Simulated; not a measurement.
**SmTl2Ge2, from a guessed structure to a relaxed one**

Starting from a made-up structure for SmTl2Ge2, the aim is the relaxed cell, its shortest contacts and, where a second run follows, its electronic structure.

Main program and level: unnamed code; DFT, PBEsol, plane-wave PAW, default files, scalar-relativistic, ferromagnetic start, cell and ions relaxed at zero pressure, in the first sound run; inputs show where later runs differ.

In doubt: a part-filled 4f shell, where there is one, can sit in one of many states, so energies may not be the lowest and differences between runs may mislead; derivatives with an open 4f shell can jump between states, which bears on forces and vibrations.

## (1) Starting point

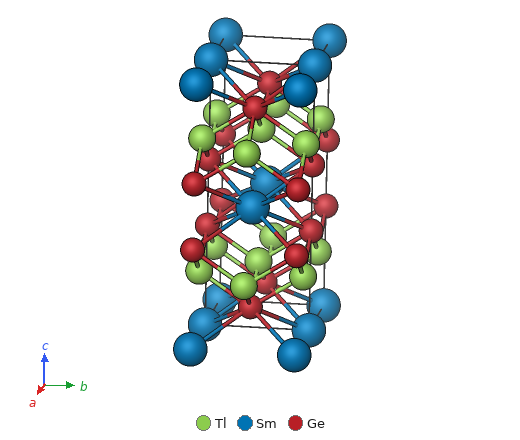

The cell as given, slightly off an axis (thallium green, samarium blue, germanium red). 2×1×1 cells are drawn. This picture shows the conventional cell, with its axes. Some periodic images of atoms are drawn too.

## (2) Relaxing cell and atoms

The guessed cell has no reason to be at equilibrium. It is relaxed with the atoms, within the space group of the guess.

File input.yaml:

```yaml
crystal:
  lattice:
    - [-2.2345, 2.2345, 5.812]
    - [2.2345, -2.2345, 5.812]
    - [2.2345, 2.2345, -5.812]
  atoms:
    - { symbol: Tl, position: [0.25, 0.75, 0.5] }
    - { symbol: Tl, position: [0.75, 0.25, 0.5] }
    - { symbol: Sm, position: [0.0, 0.0, 0.0], spin: 5.0 }
    - { symbol: Ge, position: [0.6246, 0.6246, 0.0] }
    - { symbol: Ge, position: [0.3754, 0.3754, 0.0] }
magnetization:
  spin_polarized: true
kpoints:
  mp_grid: { grid: [8, 8, 8] }
scf:
  occupations: { method: fermi_dirac, width: 0.05 }
hamiltonian:
  xc: pbesol
  pseudopotentials: { kind: paw }
relax:
  f_tol: 0.015
  max_steps: 70
  cell: {}
output:
  forces: true
  stress: true
```

Run with:

```
$ dft run input.yaml --threads 4 --pin off --max-ram 10240MiB --backend cpu --events-out ev --progress --plain --runs-dir out
```

Numbers of over 12 decimals in the logs are rounded to 6 here.

The log of the run:

```text
Warning: where an SCF of this run starts from atoms to list the orders of its open shells, Sm (site 2, from 0) starts with 5.22 μB on its 4f shell, in the place of the 5.00 μB that the deck gives it: an open f shell starts with all that it can hold by Hund's first rule. To start from spheres of the given moment, type scf.initial_density.shell_occupations: []
basis.fft_grid_basis auto: the FFT boxes are laid along the combinations [[1, 0, 1], [0, 1, 1], [0, 0, 1]] of the cell's own vectors, 4.469, 4.469 and 6.616 Å long. The dense box has 30×30×45 points. Along the cell's own vectors, as sized, it would have 45×45×45, 2.25 times as many. Of the 16 symmetry operations that the crystal satisfies within crystal.symmetry.tolerance (time reversal apart; of a slab, those that k [...]
Engine: dft, x86_64-unknown-linux-gnu
Pseudopotentials: kind: paw
Pseudopotential: Tl, paw, valence charge 13, recommended cutoff 420 eV (normal), Tl.paw
Pseudopotential: Sm, paw, valence charge 16, recommended cutoff 420 eV (normal), Sm.paw
Pseudopotential: Ge, paw, valence charge 14, recommended cutoff 420 eV (normal), Ge.paw
Functional definition: PBEsol
  exchange = pbesol_x
  correlation = pbesol_c
Crystal: 5 atoms, lattice volume = 116.077 Å³
Basis set: ecut = 420 eV, 2299 PW (Γ), FFT grids on a1+a3, a2+a3, a3, exchange–correlation on 60×60×90 points (8 copies of the dense FFT grid, shifted against one another)
Bands: 45, of which v1, the nominal top of the filled ones, is band 35 counted from 1 (34 counted from 0)
Symmetry: 16 space group operations
Space group: I4/mmm (ITA 139), of the structure as read, at distance tolerance 4.9e-5 Å
Magnetic group: BNS 139.531 (UNI 1191), of the structure as read, at distance tolerance 4.9e-5 Å
k-points: 59 of 512
Non-local potential: Tl, projectors of the file, l = 0: 2, l = 1: 2, l = 2: 2, l = 3: 1
Non-local potential: Sm, projectors of the file, l = 0: 3, l = 1: 2, l = 2: 2, l = 3: 3
Non-local potential: Ge, projectors of the file, l = 0: 2, l = 1: 2, l = 2: 3, l = 3: 1
PAW form: soft (Blöchl's): semilocal exchange-correlation on the pseudo side does not see the compensation charge
PAW frozen core: Tl, regenerated for the run's functional, and the local potential with it (the file was generated under x = pbe(κ = 0.804, μ = 0.219515), c = pbe(β = 0.066725))
PAW frozen core: Sm, regenerated for the run's functional, and the local potential with it (the file was generated under x = pbe(κ = 0.804, μ = 0.219515), c = pbe(β = 0.066725))
PAW frozen core: Ge, regenerated for the run's functional, and the local potential with it (the file was generated under x = pbe(κ = 0.804, μ = 0.219515), c = pbe(β = 0.066725))
PAW one-centre angular grid: Tl, 590 points (default); XC on 64 Gauss nodes
PAW one-centre angular grid: Sm, 590 points (default); XC on 64 Gauss nodes
PAW one-centre angular grid: Ge, 590 points (default); XC on 64 Gauss nodes
Initial density: superposition of atomic densities (chi_scale 0.1, normalization cell, long waves kept (reshape's long-wave potential 0.01 eV rms))
Starting moments: Σ|m| = 5 μB on 1 of 5 sites
Initial wavefunctions: pseudopotential atomic-orbital guess
Functional: x = pbesol(κ = 0.804, μ = 0.123457), c = pbesol(β = 0.046)
SCF iter   1: F=—  HF=-39242.426573 eV  |F-HF|=—  |Δ(HF+E_count)|=         —  Δρ=4.21e-2 (↑4.21e-2 ↓1.83e-2)  dr2=6.88e0  dr2_m=4.11e-1  M=5.859 μB ∫|m|=5.961 μB  β_m=0.30  ethr=3.10e-3  ⟨swp⟩=6.4  Hψ=20615  notcnv=0
Mixer restart at iter 1: flushing history
preconditioner: auto → Kerker (q_TF=auto, 2.508 Å⁻¹)  [metal: Δε(μ)=0.006 eV  Ē_g=15.228 eV  σ=0.050 eV  W_gap=0.03  n_scr=32 (ndim 8)  ℏωp=28.4 eV  f_vac=0.000  D(μ)=17.93/eV (n_scr^D=292)]
spin=Collinear: Kerker preconditioning applied to the charge; magnetization (m = ρ↑ − ρ↓) channel mixes plain (no charge-response kernel on spin).
SCF iter   2: F=—  HF=-39242.310348 eV  |F-HF|=—  |Δ(HF+E_count)|=   1.16e-1  Δρ=2.55e-2 (↑2.55e-2 ↓1.24e-2)  dr2=3.08e0  dr2_m=1.38e-1  M=5.809 μB ∫|m|=5.942 μB  β_m=0.48  ethr=3.10e-3  ⟨swp⟩=3.2  Hψ=9314  notcnv=0  defer=222
SCF iter   3: F=—  HF=-39242.440651 eV  |F-HF|=—  |Δ(HF+E_count)|=   1.30e-1  Δρ=1.19e-2 (↑1.19e-2 ↓4.80e-3)  dr2=6.35e-1  dr2_m=2.77e-2  M=5.874 μB ∫|m|=6.029 μB  β_m=0.57  ethr=3.10e-3  ⟨swp⟩=3.2  Hψ=10956  notcnv=0  defer=178
SCF iter   4: F=—  HF=-39242.601597 eV  |F-HF|=—  |Δ(HF+E_count)|=   1.61e-1  Δρ=3.37e-3 (↑3.37e-3 ↓2.38e-3)  dr2=7.27e-2  dr2_m=8.24e-4  M=5.946 μB ∫|m|=6.118 μB  β_m=0.72  ethr=9.07e-4  ⟨swp⟩=3.7  Hψ=12704  notcnv=0  defer=176
SCF iter   5: F=—  HF=-39242.607681 eV  |F-HF|=—  |Δ(HF+E_count)|=   6.08e-3  Δρ=1.18e-3 (↑1.17e-3 ↓1.18e-3)  dr2=1.00e-2  dr2_m=4.88e-5  M=5.964 μB ∫|m|=6.140 μB  β_m=0.77  ethr=1.04e-4  ⟨swp⟩=3.9  Hψ=12179  notcnv=0  defer=202
SCF iter   6: F=—  HF=-39242.605930 eV  |F-HF|=—  |Δ(HF+E_count)|=   1.75e-3  Δρ=6.06e-4 (↑6.06e-4 ↓5.57e-4)  dr2=1.66e-3  dr2_m=2.53e-5  M=5.959 μB ∫|m|=6.134 μB  β_m=0.76  ethr=1.43e-5  ⟨swp⟩=2.5  Hψ=10311  notcnv=0  defer=251
SCF iter   7: F=—  HF=-39242.605580 eV  |F-HF|=—  |Δ(HF+E_count)|=   3.50e-4  Δρ=3.19e-4 (↑3.19e-4 ↓1.68e-4)  dr2=1.78e-4  dr2_m=1.67e-5  M=5.951 μB ∫|m|=6.125 μB  β_m=0.88  ethr=2.37e-6  ⟨swp⟩=2.0  Hψ=9879  notcnv=0  defer=266
SCF iter   8: F=—  HF=-39242.605970 eV  |F-HF|=—  |Δ(HF+E_count)|=   3.89e-4  Δρ=2.11e-4 (↑2.11e-4 ↓5.76e-5)  dr2=1.24e-4  dr2_m=9.57e-6  M=5.944 μB ∫|m|=6.119 μB  β_m=0.94  ethr=2.54e-7  ⟨swp⟩=2.0  Hψ=9945  notcnv=0  defer=266
SCF iter   9: F=—  HF=-39242.606020 eV  |F-HF|=—  |Δ(HF+E_count)|=   5.02e-5  Δρ=3.19e-5 (↑3.19e-5 ↓1.86e-5)  dr2=4.52e-6  dr2_m=1.70e-7  M=5.943 μB ∫|m|=6.118 μB  β_m=0.97  ethr=1.77e-7  ⟨swp⟩=2.0  Hψ=9995  notcnv=0  defer=266
SCF iter  10: F=—  HF=-39242.605994 eV  |F-HF|=—  |Δ(HF+E_count)|=   2.61e-5  Δρ=3.15e-5 (↑3.15e-5 ↓9.30e-6)  dr2=2.24e-6  dr2_m=2.20e-7  M=5.943 μB ∫|m|=6.118 μB  β_m=0.87  ethr=6.46e-9  ⟨swp⟩=2.0  Hψ=9528  notcnv=0  defer=266
SCF iter  11: F=—  HF=-39242.605993 eV  |F-HF|=—  |Δ(HF+E_count)|=   8.50e-7  Δρ=1.54e-5 (↑1.54e-5 ↓3.46e-6)  dr2=3.71e-7  dr2_m=5.86e-8  M=5.943 μB ∫|m|=6.118 μB  β_m=0.94  ethr=3.20e-9  ⟨swp⟩=2.0  Hψ=9566  notcnv=0  defer=266
SCF iter  12: F=—  HF=-39242.605993 eV  |F-HF|=—  |Δ(HF+E_count)|=   4.51e-7  Δρ=4.78e-6 (↑4.78e-6 ↓9.10e-7)  dr2=8.67e-9  dr2_m=5.97e-9  M=5.943 μB ∫|m|=6.118 μB  β_m=0.97  ethr=5.30e-10  ⟨swp⟩=2.0  Hψ=9577  notcnv=0  defer=266
[...]
relax step   5: F+E_penalty+E_count = -39243.84522336 eV  Δ(F+E_penalty+E_count) = -2.599e-2 eV  max|allowed force component| = 1.227e-1 eV/Å  Δτ_max = 0.0324 Å  P = -0.504 GPa  Ω = 130.581 Å³  energy of the carried Pulay correction = -5.249e-3 eV  (13 SCF iters, dr2 threshold 5.00e-7 eV, accepted)
relax step   6: F+E_penalty+E_count = -39243.85051025 eV  Δ(F+E_penalty+E_count) = -5.287e-3 eV  max|allowed force component| = 5.601e-2 eV/Å  Δτ_max = 0.0092 Å  P = +0.207 GPa  Ω = 128.296 Å³  energy of the carried Pulay correction = -4.463e-3 eV  (14 SCF iters, dr2 threshold 5.00e-7 eV, accepted)
relax step   7: F+E_penalty+E_count = -39243.85145945 eV  Δ(F+E_penalty+E_count) = -9.492e-4 eV  max|allowed force component| = 8.874e-3 eV/Å  Δτ_max = 0.0078 Å  P = +0.004 GPa  Ω = 128.855 Å³  energy of the carried Pulay correction = -4.657e-3 eV  (11 SCF iters, dr2 threshold 1.96e-7 eV, accepted)
relax step   8: F+E_penalty+E_count = -39243.85153677 eV  Δ(F+E_penalty+E_count) = -7.732e-5 eV  max|allowed force component| = 5.493e-3 eV/Å  Δτ_max = 0.0031 Å  P = +0.011 GPa  Ω = 128.826 Å³  energy of the carried Pulay correction = -4.647e-3 eV  (14 SCF iters, accepted)
relax step   9: F+E_penalty+E_count = -39243.86042242 eV  Δ(F+E_penalty+E_count) = -8.886e-3 eV  max|allowed force component| = 4.452e-3 eV/Å  Δτ_max = 0.0000 Å  P = +0.102 GPa  Ω = 128.826 Å³  stress off target by 2.78e-1 GPa  SCF on the basis re-selected at this cell (its energy is not comparable with the rows above)  (12 SCF iters)
relax step  10: F+E_penalty+E_count = -39243.86114834 eV  Δ(F+E_penalty+E_count) = -7.259e-4 eV  max|allowed force component| = 3.328e-3 eV/Å  Δτ_max = 0.0061 Å  P = +0.025 GPa  Ω = 129.035 Å³  energy of the carried Pulay correction = -6.086e-5 eV  (12 SCF iters, dr2 threshold 1.93e-7 eV, accepted)
relax step  11: F+E_penalty+E_count = -39243.86115406 eV  Δ(F+E_penalty+E_count) = -5.718e-6 eV  max|allowed force component| = 3.196e-5 eV/Å  Δτ_max = 0.0010 Å  P = -0.001 GPa  Ω = 129.104 Å³  energy of the carried Pulay correction = -8.129e-5 eV  (12 SCF iters, dr2 threshold 9.20e-9 eV, accepted)
iter 1 solved again at ethr=7.83e-8 eV; its pass at ethr=3.10e-3 eV (dr2=5.48e-5 eV) is discarded
SCF iter   1: F=—  HF=-39243.861140 eV  |F-HF|=—  |Δ(HF+E_count)|=         —  Δρ=1.22e-4 (↑1.22e-4 ↓1.22e-4)  dr2=1.61e-6  dr2_m=4.04e-9  M=5.917 μB ∫|m|=5.982 μB  β_m=0.65  ethr=7.83e-8  ⟨swp⟩=3.5  Hψ=36893  notcnv=0
preconditioner: auto → Kerker (q_TF=auto, 2.464 Å⁻¹)  [metal: Δε(μ)=0.001 eV  Ē_g=15.848 eV  σ=0.050 eV  W_gap=0.01  n_scr=32 (ndim 8)  ℏωp=26.9 eV  f_vac=0.000  D(μ)=13.45/eV (n_scr^D=172)]
spin=Collinear: Kerker preconditioning applied to the charge; magnetization (m = ρ↑ − ρ↓) channel mixes plain (no charge-response kernel on spin).
SCF iter   2: F=—  HF=-39243.861234 eV  |F-HF|=—  |Δ(HF+E_count)|=   9.38e-5  Δρ=4.39e-5 (↑4.39e-5 ↓4.39e-5)  dr2=2.10e-7  dr2_m=8.48e-10  M=5.917 μB ∫|m|=5.982 μB  β_m=0.65  ethr=2.30e-9  ⟨swp⟩=1.5  Hψ=5451  notcnv=0
SCF iter   3: F=—  HF=-39243.861248 eV  |F-HF|=—  |Δ(HF+E_count)|=   1.36e-5  Δρ=5.13e-7 (↑5.13e-7 ↓3.85e-7)  dr2=4.20e-10  dr2_m=6.94e-11  M=5.917 μB ∫|m|=5.982 μB  β_m=0.59  ethr=3.00e-10  ⟨swp⟩=2.0  Hψ=7188  notcnv=0
SCF iter   4: F=—  HF=-39243.861247 eV  |F-HF|=—  |Δ(HF+E_count)|=   2.71e-7  Δρ=2.04e-7 (↑2.04e-7 ↓1.82e-7)  dr2=2.66e-10  dr2_m=6.25e-12  M=5.917 μB ∫|m|=5.982 μB  β_m=0.60  ethr=1.00e-12  ⟨swp⟩=2.4  Hψ=9847  notcnv=0
SCF iter   5: F=—  HF=-39243.861247 eV  |F-HF|=—  |Δ(HF+E_count)|=  1.46e-11  Δρ=1.13e-7 (↑1.13e-7 ↓9.36e-8)  dr2=5.37e-11  dr2_m=3.47e-12  M=5.917 μB ∫|m|=5.982 μB  β_m=0.59  ethr=1.00e-12  ⟨swp⟩=1.6  Hψ=5748  notcnv=0
SCF iter   6: F=—  HF=-39243.861247 eV  |F-HF|=—  |Δ(HF+E_count)|=    0.00e0  Δρ=7.69e-8 (↑7.69e-8 ↓4.44e-8)  dr2=1.70e-11  dr2_m=1.60e-12  M=5.917 μB ∫|m|=5.982 μB  β_m=0.80  ethr=1.00e-12  ⟨swp⟩=1.0  Hψ=5310  notcnv=0
SCF iter   7: F=—  HF=-39243.861247 eV  |F-HF|=—  |Δ(HF+E_count)|=  7.28e-12  Δρ=7.82e-8 (↑7.82e-8 ↓1.39e-8)  dr2=1.23e-11  dr2_m=1.50e-12  M=5.917 μB ∫|m|=5.982 μB  β_m=0.90  ethr=1.00e-12  ⟨swp⟩=1.0  Hψ=5310  notcnv=0
SCF iter   8: F=—  HF=-39243.861247 eV  |F-HF|=—  |Δ(HF+E_count)|=    0.00e0  Δρ=3.41e-8 (↑3.41e-8 ↓5.74e-9)  dr2=2.32e-12  dr2_m=3.18e-13  M=5.917 μB ∫|m|=5.982 μB  β_m=0.95  ethr=1.00e-12  ⟨swp⟩=1.0  Hψ=5310  notcnv=0
SCF iter   9: F=-39243.861247 eV  HF=-39243.861247 eV  |F-HF|=0.00e0  |Δ(HF+E_count)|=  2.18e-11  Δρ=5.03e-8 (↑5.03e-8 ↓3.91e-9)  dr2=3.35e-12  dr2_m=7.33e-13  M=5.917 μB ∫|m|=5.982 μB  ethr=1.00e-12  ⟨swp⟩=2.8  Hψ=15939  notcnv=0
SCF 12 converged in 9 iterations: F = -39243.861247 eV  dr2 = 3.35e-12
relax step  12: F+E_penalty+E_count = -39243.86124731 eV  Δ(F+E_penalty+E_count) = -9.325e-5 eV  max|allowed force component| = 4.594e-5 eV/Å  Δτ_max = 0.0000 Å  P = -0.002 GPa  Ω = 129.104 Å³  stress off target by 1.82e-3 GPa  SCF on the basis re-selected at this cell (its energy is not comparable with the rows above)  (9 SCF iters)
basis re-selected at this cell: Δ(F+E_penalty+E_count) = -9.325e-5 eV, ΔP = -0.001 GPa vs the last step (what re-selecting the basis moved, of the pressure what is left beyond the Pulay correction that the steps carried, after the strain that the cell walked since its last selection, with what the two solves' SCF thresholds leave and, on support functions, any second-order correction that the steps lacked; it is no m [...]
SCF converged after 9 iterations
Magnetization: 5.9167 μB (37.9583 up, 32.0417 down)
Absolute magnetization: 5.9820 μB (∫|ρ↑−ρ↓|, with the PAW one-centre terms)
Spin contamination: 0.1146 ħ² per cell (⟨S²⟩ above its minimum at these occupations)
Per-site moments (μB) at R_I (Å): [(0.00259116, 1.254041), (0.00259116, 1.254041), (5.745600, 1.385543), (-0.00761796, 0.991058), (-0.00761796, 0.991058)]
Free energy (F): -39243.861247 eV
Harris-Foulkes:  -39243.861247 eV  (|F-HF|=0.00e0)
Internal energy: -39243.751733 eV  (E = F + TS)
E sigma→0 (E₀):  -39243.806490 eV
Entropy (-TS):   -0.109514 eV (-21.903 meV/atom)
Fermi energy:    10.789955 eV
--- Per-component energies (eV) ---
  E_band       = -227.177594
  E_kinetic    = 1223.143431
  E_local      = -7977.145944  (includes V_loc(G=0)·N_el)
  E_nonlocal   = 1883.898492
  E_hartree    = 3318.811215
  E_xc         = -781.480664
  E_vxc        = -604.733210  (∫ρ·V_xc dr)
  E_paw        = -30121.059603  (= ΣΔE_a)
  E_vpaw       = -1389.963399  (= ΣTr[D̂ρ^β])
  E_aug_tail   = 0.000670  (compensation charges beyond the density's cutoff)
  E_ewald      = -6792.343492
  E_core_change = 2.424161  (= ΣΔE_core)
  E_smearing   = -0.109514  (= −TS)
  E_closure    = 0.000000  (closes the sum)
  Σ components = -39243.861247   (vs F -39243.861247, Δ=0.00e0)
--- Forces (eV/Å), atoms counted from 1 ---
  atom   1  Tl     0.00000000    -0.00000000    -0.00000000
  atom   2  Tl    -0.00000000     0.00000000     0.00000000
  atom   3  Sm     0.00000000     0.00000000     0.00000000
  atom   4  Ge     0.00000000     0.00000000    -0.00004594
  atom   5  Ge    -0.00000000     0.00000000     0.00004594
  max |Σ_I F_I| component: 1.39e-17 eV/Å
--- Stress (GPa, compression-positive) ---
       -0.001817      -0.000000      -0.000000
       -0.000000      -0.001817       0.000000
       -0.000000       0.000000      -0.000943
  P = ⅓ Tr σ = -0.0015 GPa (-0.015 kbar)
--- Relaxed structure (10 steps of the walk, 10 accepted, 2 SCFs on fresh bases) ---
  F+E_penalty+E_count = -39243.86124731 eV   max|allowed force component| = 4.594e-5 eV/Å   (the final SCF, on the basis selected at the relaxed cell)
  cell:  # Å, volume = 129.1038 Å³
    - [-2.218002, 2.218002, 6.560776]
    - [2.218002, -2.218002, 6.560776]
    - [2.218002, 2.218002, -6.560776]
  atoms:
    - { symbol: Tl, position: [0.250000, 0.75, 0.5] }
    - { symbol: Tl, position: [0.75, 0.250000, 0.5] }
    - { symbol: Sm, position: [8.357236291698308e-19, 8.357236291698312e-19, 0] }
    - { symbol: Ge, position: [0.591550, 0.591550, 0] }
    - { symbol: Ge, position: [0.408450, 0.408450, 0] }
```

Elapsed: 3.8 min, on 4 threads of Intel Xeon Platinum 8259CL at 2.50GHz (Skylake/Cascade Lake), shared host; peak memory 0.9 GiB.

Relaxation path:

```tsv
step	energy less that of the first step (eV)	largest force component (eV/Å)	pressure (GPa)	volume (Å³)
1	0.0000	2.6419	10.22	116.08
2	-1.0079	0.8484	2.37	124.41
3	-1.1343	0.3416	1.39	126.66
4	-1.2132	0.1419	-0.20	130.17
5	-1.2392	0.1227	-0.50	130.58
6	-1.2445	0.0560	0.21	128.30
7	-1.2455	0.0089	0.00	128.85
8	-1.2455	0.0055	0.01	128.83
9*	-1.2544	0.0045	0.10	128.83
10	-1.2552	0.0033	0.03	129.03
11	-1.2552	0.0000	0.00	129.10
12*	-1.2553	0.0000	0.00	129.10
```

Relaxation steps marked * repeat the geometry before them on a plane-wave basis chosen anew for their cell, so energy and pressure can jump there.

The run keeps the 16 symmetry operations that it works with, so distortions that break them were not tested.

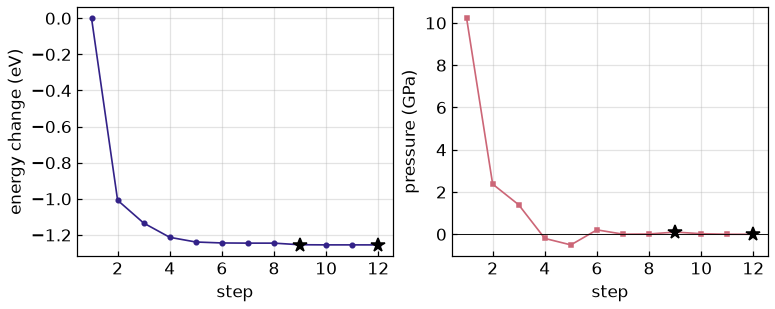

Energy and pressure along the relaxation. Stars mark steps on a basis chosen anew.

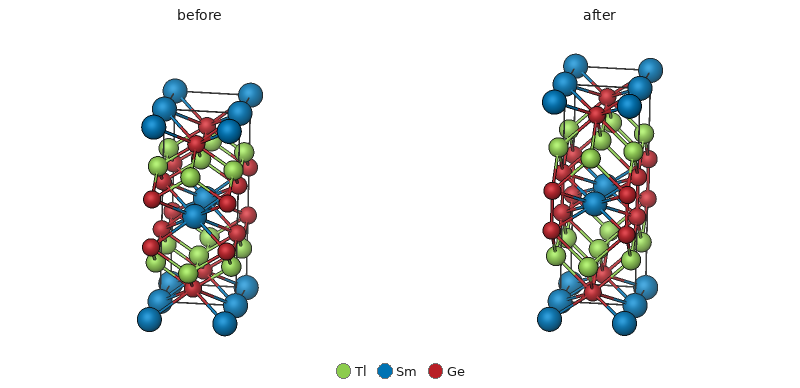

The structure before and after the relaxation, drawn at the same scale.

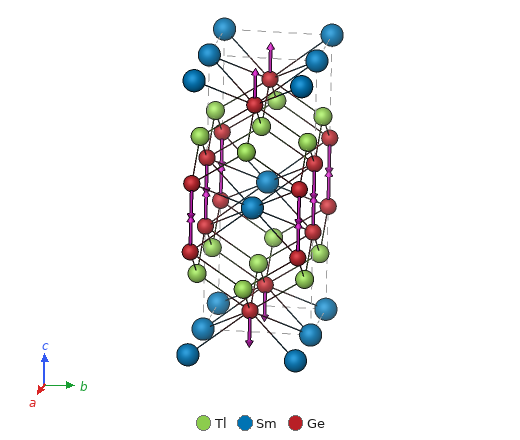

Displacements in the relaxation, exaggerated, measured against the changing cell; the longest in the cell stands for 0.43 Å. 2×1×1 conventional cells are drawn. Some periodic images of atoms are drawn too.

```tsv
cell as run	before	after	change
a (Å)	6.616	7.272	+9.9 %
b (Å)	6.616	7.272	+9.9 %
c (Å)	6.616	7.272	+9.9 %
α (°)	140.52	144.48	+2.8 %
β (°)	140.52	144.48	+2.8 %
γ (°)	57.07	51.11	-10.4 %
volume (Å³/atom)	23.22	25.82	+11.2 %
```

The atoms that moved most (Å, as changes of fractional coordinates times the final cell):

```tsv
atom	dx	dy	dz	length
Ge5	0.000	0.000	0.434	0.434
Ge4	0.000	0.000	-0.434	0.434
```

The relaxed structure:

```xyz
5
Lattice="-2.2180 2.2180 6.5608 2.2180 -2.2180 6.5608 2.2180 2.2180 -6.5608" Properties=species:S:1:pos:R:3 pbc="T T T"
Tl    2.2180    0.0000    3.2804
Tl    0.0000    2.2180    3.2804
Sm    0.0000    0.0000    0.0000
Ge    0.0000    0.0000    7.7621
Ge    0.0000    0.0000    5.3595
```

Numbers from this step:

```
free energy             : -39243.8612 eV
energy at zero smearing : -39243.8065 eV
smearing term TS        : 0.1095 eV
Fermi energy            : 10.79 eV
magnetization           : 5.917 μB
absolute magnetization  : 5.982 μB
site moments            : 0.002591, 0.002591, 5.746, -0.007618, -0.007618 μB
electrons               : 70
symmetry operations     : 16
pressure                : -0.001526 GPa
```

Site moment by atom:

```tsv
atom	site moment (μB)
Tl1	0.00
Tl2	0.00
Sm3	5.75
Ge4	-0.01
Ge5	-0.01
```

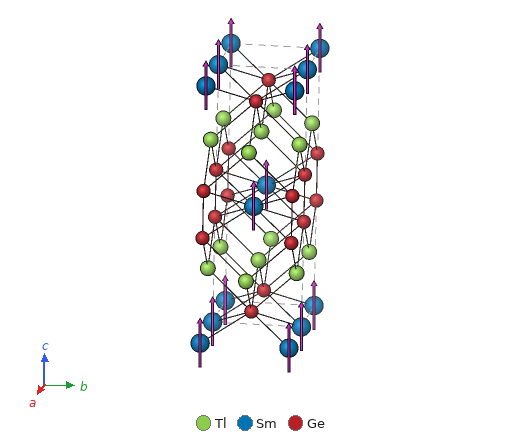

Site moment as arrows, the longest 5.75 μB. Up and down stand for the sign. Arrows give size and sign along the axis of quantisation, drawn up and down the page. 2×1×1 conventional cells are drawn. Some periodic images of atoms are drawn too.

Shortest distances by pair of elements, guess and relaxed (not always the same contact):

```tsv
pair	guess (Å)	relaxed (Å)
Ge–Ge	2.897	2.403
Ge–Tl	2.668	3.040
Tl–Tl	3.160	3.137
Ge–Sm	3.476	3.359
Sm–Tl	3.666	3.960
```

The relaxation ends with a largest force component of 4.6e-5 eV/Å and a pressure of 0.00 GPa.

[end of part 1 of 2]

[Logs are printed without paths, hosts, clocks, repeated set-up lines and the standing remarks that a program may print on its own settings, such as how far it seeks lower states.]

[Hosts, paths, dates, database ids (printed as entryN), source tags and the programs' standing remarks are cut or masked in the printed files.]
